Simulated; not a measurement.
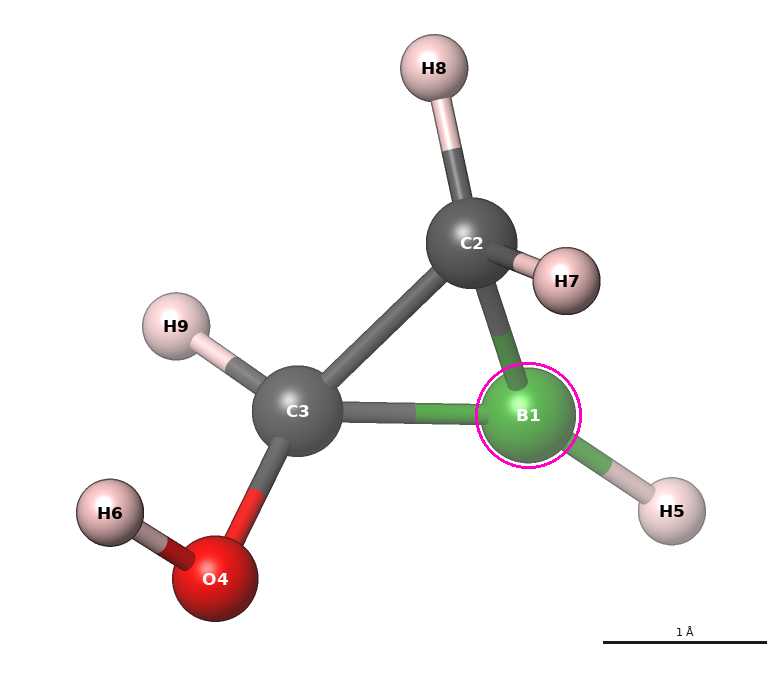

Orthographic view. Atoms fade into the background with distance from the viewer. The computed structure is the end point of a PBE-D4/def2-SVP optimisation. No frequency run is at hand to confirm it as a minimum.

Name the neighbours of the circled atom.

The circled atom is B1; it is bonded to C2, C3, H5.

Which two atoms are farthest apart in space?

H5 and H6, 4.31 Å.

What is the shortest path along bonds from the circled atom to H6?

B1–C3–O4–H6, 3 bonds; through space the two are 3.31 Å apart.

Of C2 and H7, which is nearer the viewer?

H7; the bond to C2 points away from the viewer, so it looks shorter than its 1.11 Å.

Time and hardware: the calculation behind this (9 atoms in its input) took 23 s of wall time on 2 threads of Arm Neoverse V2. The host was shared, and the program was a development build.
